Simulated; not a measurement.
Single-point calculation of BSiH₃OF

- system: BSiH₃OF, multiplicity 2
- method: HF/def2-SVP, UHF

The geometry was optimised with PBE0/def2-SVP.

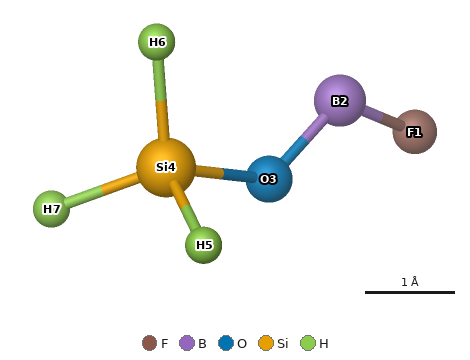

*The structure (ball-and-stick view, seen at a tilt; atoms are numbered from 1 in the order of the input).*

The input
```yaml
basis:
  gaussian: {orbitals: def2-SVP}
crystal:
  periodic: [false, false, false]
  atoms:
    - {symbol: F, position_ang: [-1.593760, -1.698233, 1.479347]}
    - {symbol: B, position_ang: [-0.702624, -0.803862, 1.109355]}
    - {symbol: O, position_ang: [-0.507695, -0.493936, -0.173831]}
    - {symbol: Si, position_ang: [0.530314, 0.582691, -0.953233]}
    - {symbol: H, position_ang: [-0.310462, 1.546589, -1.712069]}
    - {symbol: H, position_ang: [1.371620, 1.295530, 0.048652]}
    - {symbol: H, position_ang: [1.379908, -0.207480, -1.883620]}
magnetization: {spin_polarized: true, initial_magnetization: 1}
hamiltonian: {xc: hf}
```

Run on 1 thread of Intel Xeon (Granite Rapids), 32 GiB of memory available, shared host.

Command:
```bash
dft run molecule.yaml --threads 1 --pin off --max-ram 3480MiB --events-out events.jsonl --progress --plain --runs-dir runs
```

Log
```
Functional definition: HF
  name "HF"
  exchange = exact_x
  correlation = 0
715 factors; integrals over basis functions are off by at most 1.2e-3 eV
mean field evaluation 1: about -13316.8374 eV, gradient 2.5e1 eV
mean field evaluation 2: about -13316.8858 eV, gradient 2.5e1 eV
mean field evaluation 4: about -13319.9568 eV, gradient 2.7e0 eV
mean field evaluation 8: about -13320.0598 eV, gradient 5.4e-1 eV
mean field -13320.06432736 eV, -489.5033353665 hartree, gradient 6.7e-5 eV, S^2 0.752957; 0 other end points of the search recorded, 0 dependent functions left out
reference -13320.06432736 eV, -489.5033353665 hartree; 20, 19 occupied and 55, 56 virtual orbitals, 715 factors
Total energy: -13320.06432736 eV, -489.5033353665 hartree
```

Key numbers

- outcome: converged
- total energy: −489.503335 hartree
- basis functions: 75
- ⟨S²⟩: 0.753
- SCF solution under orbital rotations: stable
- wall time: 0.66 s
- peak memory: 0.14 GiB
